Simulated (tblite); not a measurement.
Geometry relaxation, with input and output: C3H13NSSi2

The run: geometry relaxation of C3H13NSSi2. Method and program: GFN2-xTB geometry optimisation, gas phase (tblite 0.8.0).

It belongs to a series of runs on one base structure; here: C replaced by Si.

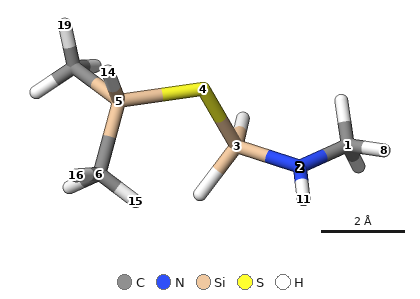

Figure 1. The input geometry (stick view, seen at a tilt; atoms are numbered from 1 in the order of the input). Bond lengths as drawn: C–H 1.09 to 1.13 Å, C–N 1.42 Å, C–Si 1.86 to 1.89 Å, H–N 1.02 Å, H–Si 1.47 to 1.48 Å, N–Si 1.72 Å and S–Si 2.12 to 2.14 Å.

### The input
```
{"job": {"kind": "relax", "xc": "GFN2-xTB", "basis": "xTB"}, "charge": 0, "multiplicity": 1}
C      3.950000    -0.046900     0.018300
N      2.728700    -0.737300    -0.176100
Si     1.351700     0.115700    -0.743700
S      0.026100     0.449100     0.908400
Si    -2.020000     0.111600     0.472100
C     -2.350000    -1.429200    -0.515700
C     -2.806200     1.626800    -0.328500
H      4.611300    -0.625100     0.705100
H      3.747200     0.971300     0.427600
H      4.520600     0.083800    -0.921900
H      2.727800    -1.760000    -0.142500
H      0.691700    -0.634200    -1.840900
H      1.786500     1.422400    -1.283200
H     -2.712600    -0.051800     1.762600
H     -1.437000    -2.037400    -0.649400
H     -3.157500    -1.999000     0.024500
H     -2.792500    -1.172500    -1.504400
H     -2.055700     2.187800    -0.889800
H     -3.233100     2.267000     0.476800
H     -3.582200     1.268800    -1.031500
```

The first line tells a small driver script what to run in tblite; the rest is the geometry in Å.

Hardware: 1 CPU thread, shared host.

Launched with:
```bash
OMP_NUM_THREADS=1 python <driver script> task.json out
```

### The program's output
```
step      E/eV     max force
  0    -618.24186    1.414
  1    -618.38248    0.617
  2    -618.43582    0.420
  3    -618.46461    0.402
  4    -618.49198    0.296
  5    -618.50557    0.224
  6    -618.51623    0.260
  7    -618.52453    0.242
  8    -618.53294    0.324
  9    -618.54126    0.271
 10    -618.54818    0.172
 11    -618.55344    0.153
 12    -618.55745    0.161
 13    -618.56068    0.150
 14    -618.56330    0.100
 15    -618.56544    0.158
 16    -618.56783    0.203
 17    -618.57073    0.189
 18    -618.57348    0.113
 19    -618.57564    0.097
 20    -618.57755    0.120
 21    -618.57981    0.172
 22    -618.58288    0.176
 23    -618.58631    0.136
 24    -618.58931    0.151
 25    -618.59222    0.153
 26    -618.59613    0.213
 27    -618.60075    0.193
 28    -618.60460    0.143
 29    -618.60680    0.103
 30    -618.60808    0.095
 31    -618.60934    0.102
 32    -618.61093    0.104
 33    -618.61268    0.120
 34    -618.61445    0.126
 35    -618.61680    0.127
 36    -618.62068    0.167
 37    -618.62651    0.195
 38    -618.63319    0.220
 39    -618.63870    0.168
 40    -618.64385    0.244
 41    -618.64891    0.160
 42    -618.65515    0.146
 43    -618.65917    0.102
 44    -618.66170    0.094
 45    -618.66319    0.079
 46    -618.66510    0.087
 47    -618.66746    0.110
 48    -618.66973    0.135
 49    -618.67243    0.181
 50    -618.67513    0.150
 51    -618.68095    0.200
 52    -618.68477    0.232
 53    -618.68995    0.163
 54    -618.69294    0.115
 55    -618.69536    0.125
 56    -618.69815    0.215
 57    -618.70174    0.248
 58    -618.70684    0.170
 59    -618.71115    0.108
 60    -618.71241    0.108
 61    -618.71426    0.118
 62    -618.71618    0.120
 63    -618.71819    0.120
 64    -618.72014    0.096
 65    -618.72262    0.109
 66    -618.72496    0.120
 67    -618.72652    0.158
 68    -618.72864    0.095
 69    -618.72976    0.069
 70    -618.73053    0.077
 71    -618.73105    0.070
 72    -618.73170    0.052
 73    -618.73231    0.066
 74    -618.73290    0.057
 75    -618.73341    0.065
 76    -618.73389    0.057
 77    -618.73426    0.043
 78    -618.73459    0.045
 79    -618.73493    0.042
 80    -618.73536    0.056
 81    -618.73581    0.051
 82    -618.73624    0.045
 83    -618.73670    0.047
 84    -618.73726    0.062
 85    -618.73795    0.073
 86    -618.73863    0.066
 87    -618.73918    0.049
 88    -618.73962    0.052
 89    -618.74004    0.050
 90    -618.74052    0.053
 91    -618.74109    0.049
 92    -618.74160    0.055
 93    -618.74196    0.049
 94    -618.74220    0.036
 95    -618.74241    0.037
 96    -618.74264    0.039
 97    -618.74289    0.035
 98    -618.74312    0.034
 99    -618.74332    0.040
100    -618.74353    0.042
101    -618.74378    0.035
102    -618.74403    0.029
103    -618.74424    0.031
104    -618.74440    0.030
105    -618.74455    0.030
106    -618.74473    0.031
107    -618.74495    0.038
108    -618.74519    0.037
109    -618.74538    0.032
110    -618.74556    0.030
111    -618.74576    0.039
112    -618.74602    0.055
113    -618.74637    0.057
114    -618.74677    0.045
115    -618.74715    0.041
116    -618.74735    0.074
117    -618.74772    0.052
118    -618.74807    0.044
119    -618.74850    0.040
120    -618.74887    0.037
121    -618.74913    0.046
122    -618.74942    0.047
123    -618.74973    0.048
124    -618.75018    0.058
125    -618.75051    0.067
126    -618.75102    0.061
127    -618.75127    0.045
128    -618.75156    0.045
129    -618.75176    0.037
130    -618.75210    0.033
131    -618.75228    0.036
132    -618.75250    0.047
133    -618.75275    0.053
134    -618.75304    0.040
135    -618.75324    0.037
136    -618.75337    0.022
137    -618.75346    0.021
138    -618.75359    0.019
139    -618.75367    0.020
140    -618.75378    0.023
141    -618.75388    0.024
142    -618.75398    0.021
143    -618.75405    0.026
144    -618.75410    0.020
145    -618.75416    0.023
146    -618.75420    0.017
147    -618.75423    0.012
148    -618.75429    0.016
149    -618.75433    0.016
150    -618.75438    0.014
151    -618.75442    0.013
152    -618.75445    0.012
153    -618.75449    0.013
154    -618.75452    0.013
155    -618.75455    0.014
156    -618.75459    0.014
157    -618.75463    0.015
158    -618.75467    0.012
159    -618.75470    0.011
160    -618.75472    0.010
```

### Trajectory as extended XYZ (Å, eV, eV/Å), 5 of the 161 frames kept, from step=0 to step=160
```
20
Properties=species:S:1:pos:R:3:forces:R:3 step=0 energy=-618.24186
C     3.9500   -0.0469    0.0183    1.3010   0.2190   0.4490
N     2.7287   -0.7373   -0.1761   -1.2450  -0.4400  -0.2570
Si    1.3517    0.1157   -0.7437    0.0250  -0.1730  -0.7340
S     0.0261    0.4491    0.9084    0.4950   0.1460   0.5070
Si   -2.0200    0.1116    0.4721   -0.5680   0.3620   0.6370
C    -2.3500   -1.4292   -0.5157   -0.8620  -0.9530  -0.5900
C    -2.8062    1.6268   -0.3285   -0.2850   0.1490  -0.0270
H     4.6113   -0.6251    0.7051   -0.4140   0.5700  -0.2280
H     3.7472    0.9713    0.4276    0.2580  -0.8450  -0.1490
H     4.5206    0.0838   -0.9219   -0.1500  -0.0140   0.1610
H     2.7278   -1.7600   -0.1425    0.2890   0.7710  -0.0260
H     0.6917   -0.6342   -1.8409    0.0760   0.1230   0.3760
H     1.7865    1.4224   -1.2832   -0.1560  -0.2820   0.2410
H    -2.7126   -0.0518    1.7626    0.3290   0.0030   0.0700
H    -1.4370   -2.0374   -0.6494   -0.7970   0.1270  -0.0030
H    -3.1575   -1.9990    0.0245    1.0500   0.2280  -0.6390
H    -2.7925   -1.1725   -1.5044    0.5380  -0.3430   0.5820
H    -2.0557    2.1878   -0.8898   -0.3390   0.0930   0.0930
H    -3.2331    2.2670    0.4768    0.1890  -0.3530  -0.9620
H    -3.5822    1.2688   -1.0315    0.2700   0.6140   0.4990
20
Properties=species:S:1:pos:R:3:forces:R:3 step=40 energy=-618.64385
C     3.9002   -0.0322   -0.0025    0.0890  -0.0070  -0.0300
N     2.6827   -0.6265   -0.4939   -0.0630   0.0220   0.0080
Si    1.1525    0.1146   -0.6524    0.0830  -0.0320   0.0360
S     0.0405    0.3098    1.1975   -0.1140  -0.0390  -0.1270
Si   -2.0300    0.0959    0.5779    0.0170   0.0430   0.0730
C    -2.2432   -1.4348   -0.5255   -0.0750  -0.0610  -0.0850
C    -2.6845    1.6171   -0.3541    0.0210   0.1100  -0.0670
H     4.2407   -0.4977    0.9350   -0.0720   0.0900  -0.2150
H     3.7387    1.0285    0.1809    0.0020  -0.0660  -0.0150
H     4.6815   -0.1415   -0.7687    0.0090   0.0340   0.2280
H     2.7679   -1.6242   -0.5891   -0.0460  -0.0580   0.0160
H     0.4132   -0.7686   -1.5527    0.0710   0.1290   0.0380
H     1.3914    1.4784   -1.1098   -0.0590  -0.0190  -0.0450
H    -2.7119   -0.0648    1.8543   -0.0090  -0.0190   0.1260
H    -1.3746   -2.0862   -0.4699   -0.1230  -0.0410  -0.0130
H    -3.1212   -2.0101   -0.2363    0.1210   0.0440   0.0040
H    -2.3837   -1.1409   -1.5642    0.0590  -0.0680   0.0260
H    -1.9541    1.9753   -1.0777   -0.0220   0.0420   0.0420
H    -2.9185    2.4372    0.3226    0.0920  -0.0740  -0.0610
H    -3.5928    1.3814   -0.9036    0.0190  -0.0280   0.0600
20
Properties=species:S:1:pos:R:3:forces:R:3 step=80 energy=-618.73536
C     3.7478    0.0770    0.0482    0.0020  -0.0010  -0.0040
N     2.6902   -0.4826   -0.7645    0.0020   0.0140  -0.0170
Si    1.1200    0.2033   -0.8021    0.0000  -0.0220   0.0350
S     0.1202    0.0412    1.1072    0.0440  -0.0240  -0.0240
Si   -1.9780   -0.0339    0.5959   -0.0210   0.0000   0.0090
C    -2.3342   -1.5617   -0.4775   -0.0100  -0.0070   0.0010
C    -2.4363    1.5686   -0.3125   -0.0060   0.0000  -0.0110
H     3.6009   -0.1109    1.1170    0.0120  -0.0030  -0.0060
H     3.7713    1.1539   -0.1086    0.0040  -0.0140   0.0150
H     4.7070   -0.3436   -0.2558    0.0070   0.0140   0.0040
H     2.7406   -1.4916   -0.7819    0.0030   0.0390   0.0000
H     0.3953   -0.5610   -1.8069   -0.0060  -0.0210  -0.0050
H     1.2436    1.6216   -1.1127    0.0250  -0.0070   0.0080
H    -2.5978   -0.1371    1.9146   -0.0110   0.0020   0.0020
H    -1.7843   -2.4274   -0.1201   -0.0060  -0.0030   0.0230
H    -3.3897   -1.8148   -0.4663   -0.0070   0.0210   0.0030
H    -2.0469   -1.3974   -1.5123   -0.0030   0.0120  -0.0200
H    -1.8576    1.6769   -1.2267   -0.0160  -0.0030  -0.0200
H    -2.2285    2.4346    0.3083    0.0010   0.0170   0.0140
H    -3.4887    1.5958   -0.5754   -0.0140  -0.0150  -0.0060
20
Properties=species:S:1:pos:R:3:forces:R:3 step=120 energy=-618.74887
C     3.7678    0.1377    0.0824   -0.0160   0.0090  -0.0200
N     2.7750   -0.4077   -0.8180   -0.0150   0.0040   0.0120
Si    1.1577    0.1600   -0.8370   -0.0130  -0.0010  -0.0350
S     0.1556   -0.1654    1.0468    0.0030   0.0140   0.0190
Si   -1.9605   -0.0589    0.6088   -0.0080   0.0060   0.0190
C    -2.4641   -1.5550   -0.4456   -0.0120   0.0110   0.0010
C    -2.3985    1.5360   -0.3238    0.0160   0.0010  -0.0010
H     3.5954   -0.1542    1.1225    0.0100  -0.0180   0.0240
H     3.7314    1.2234    0.0249   -0.0170   0.0100  -0.0010
H     4.7617   -0.1936   -0.2181    0.0160  -0.0090  -0.0090
H     2.8902   -1.4054   -0.9237    0.0340   0.0060   0.0030
H     0.5007   -0.6139   -1.8841   -0.0030   0.0230   0.0220
H     1.1945    1.5991   -1.0688    0.0010  -0.0220  -0.0050
H    -2.5366   -0.0969    1.9515    0.0020  -0.0040  -0.0090
H    -2.1509   -2.4872    0.0138    0.0020  -0.0100   0.0060
H    -3.5413   -1.5920   -0.5740   -0.0030  -0.0160  -0.0160
H    -2.0119   -1.5043   -1.4330   -0.0160  -0.0240  -0.0080
H    -1.9385    1.5483   -1.3088    0.0020   0.0200  -0.0130
H    -2.0603    2.4189    0.2098    0.0080  -0.0010   0.0080
H    -3.4726    1.6218   -0.4577    0.0090   0.0010   0.0020
20
Properties=species:S:1:pos:R:3:forces:R:3 step=160 energy=-618.75472
C     3.7527    0.1845    0.0926   -0.0010  -0.0040  -0.0040
N     2.7830   -0.3795   -0.8194    0.0000   0.0040  -0.0010
Si    1.1414    0.1073   -0.8369    0.0000  -0.0020   0.0030
S     0.1444   -0.2542    1.0432    0.0000  -0.0010  -0.0020
Si   -1.9673   -0.0737    0.5985    0.0080  -0.0010   0.0040
C    -2.5272   -1.5686   -0.4314    0.0010   0.0060   0.0040
C    -2.3169    1.5432   -0.3343    0.0050  -0.0020  -0.0030
H     3.6817   -0.2451    1.0968   -0.0030   0.0020   0.0060
H     3.5805    1.2557    0.1690   -0.0050  -0.0010  -0.0040
H     4.7608    0.0180   -0.2904    0.0020   0.0010  -0.0020
H     2.9721   -1.3555   -0.9929    0.0020   0.0030   0.0040
H     0.5129   -0.6888   -1.8832   -0.0020   0.0020   0.0020
H     1.1202    1.5460   -1.0733   -0.0010  -0.0020   0.0020
H    -2.5522   -0.0753    1.9381    0.0020  -0.0020  -0.0060
H    -2.3280   -2.4977    0.0944   -0.0010  -0.0030  -0.0010
H    -3.5915   -1.5270   -0.6411   -0.0010   0.0020   0.0030
H    -2.0026   -1.6118   -1.3827   -0.0070   0.0000  -0.0070
H    -1.8900    1.5252   -1.3340    0.0050  -0.0060  -0.0050
H    -1.8946    2.3965    0.1877   -0.0010   0.0040   0.0050
H    -3.3847    1.7113   -0.4328   -0.0030  -0.0010   0.0010
```

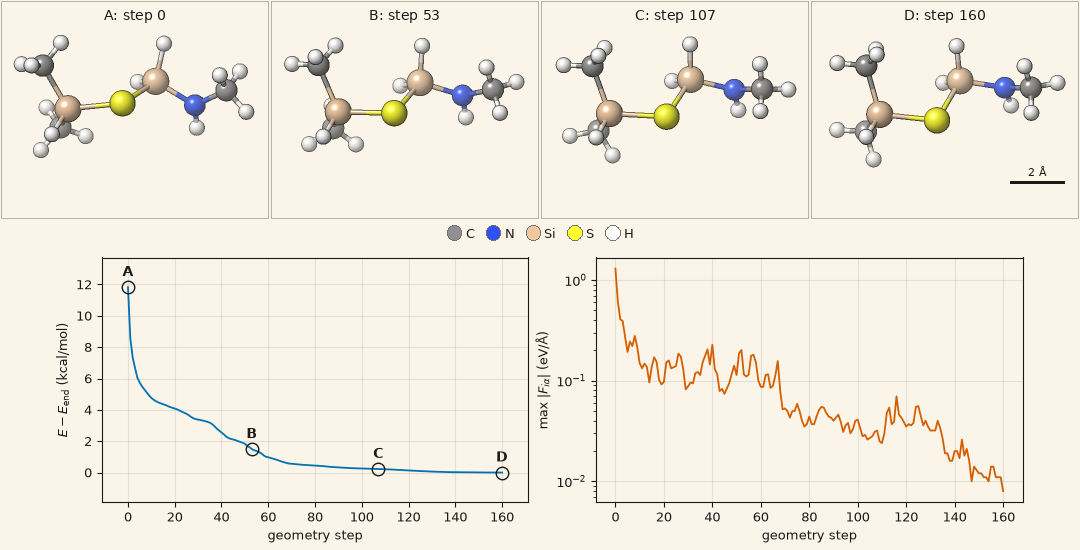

Figure 2. Frames of the relaxation (ball-and-stick view, seen at a tilt) above the curves, on which the letters mark them (steps are counted from 0).

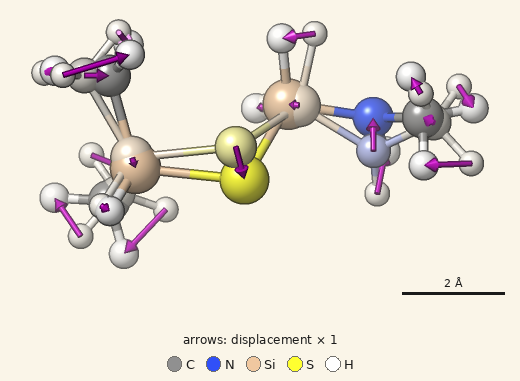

Figure 3. Start (faint) and end (solid) with the displacements as pink arrows, at true length (ball-and-stick view, seen at a tilt). The two geometries are laid on each other by the best rigid fit. After 160 geometry steps the energy has fallen by 11.8 kcal/mol. Largest force component: 1.3 eV/Å at the start, 0.008 eV/Å at the end. The largest move after the best rigid fit is that of H19, 1.38 Å. Largest moves by element: H 1.38 Å, S 0.73 Å, N 0.72 Å, C 0.50 Å, Si 0.23 Å. Among the contacts that change: S4–Si5 2.119 → 2.166 Å, C6–H16 1.126 → 1.086 Å, Si5–C6 1.860 → 1.900 Å, C1–N2 1.416 → 1.446 Å. Among the angles that change: Si3–S4–Si5 114.4° → 104.9°, C1–N2–H11 118.9° → 111.1°, C7–Si5–H14 105.4° → 112.2°. (Atoms are counted from 1 in the order of the input.)

### Summary

| quantity | value |
| --- | --- |
| outcome | converged |
| total energy | −618.7547 eV |
| wall time | 1.7 s |
| peak memory | 0.18 GiB |

Hardware: one thread of Intel Xeon Platinum 8488C. The machine was shared with other jobs.
